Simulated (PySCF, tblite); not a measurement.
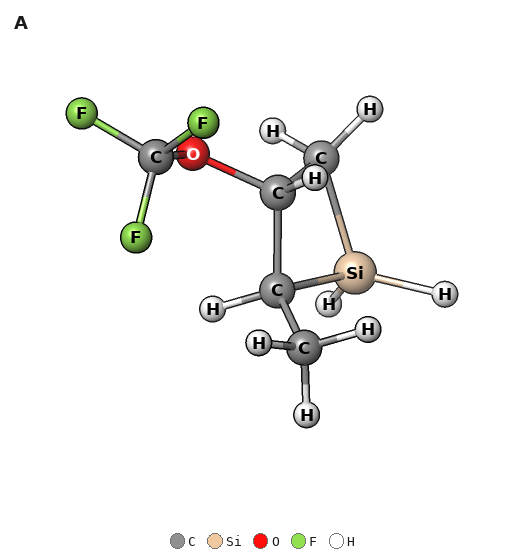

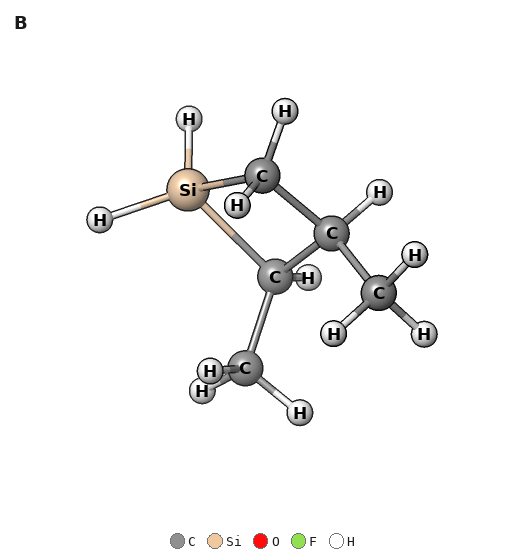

Two related species, optimised with GFN2-xTB; properties computed with PySCF 2.14.0. Both: charge 0, singlet.

**What are A and B?**

A is C5H9F3OSi (C[C@@H]1[SiH2]C[C@H]1OC(F)(F)F), B is C5H12Si (C[C@@H]1C[SiH2][C@@H]1C).

Compare them. With PBE0/pcSseg-1: dipole moment (D), HOMO–LUMO gap (eV), HOMO energy (Kohn–Sham orbital) (eV), shielding of Si (ppm), Hirshfeld charge of Si (e), IAO charge of Si (e). With GFN2-xTB: mean Si–C length (Å), mean Si–H length (Å).

| quantity | A | B |
| --- | --- | --- |
| dipole moment (D) | 3.13 | 0.28 |
| HOMO–LUMO gap (eV) | 8.11 | 8.02 |
| HOMO energy (Kohn–Sham orbital) (eV) | −8.10 | −7.49 |
| shielding of Si (ppm) | 400.0 | 387.7 |
| Hirshfeld charge of Si (e) | 0.36 | 0.34 |
| IAO charge of Si (e) | 0.72 | 0.72 |
| mean Si–C length (Å) | 1.917 | 1.914 |
| mean Si–H length (Å) | 1.460 | 1.462 |

Each is one conformer, and GFN2-xTB frequency runs at these geometries show minima.

The geometry is semi-empirical. Around Si such bond lengths and angles can be off by a tenth of an ångström or more and by several degrees, and values that hang on the shape move with them.

Wall-clock times with 18 to 19 atoms in the input: PBE0/pcSseg-1 NMR shielding in PySCF (2 runs), 76 s to 3.3 min each. They ran on one thread of Intel Xeon at 2.5 GHz. The times give a sense of scale. The hosts were shared with other jobs.
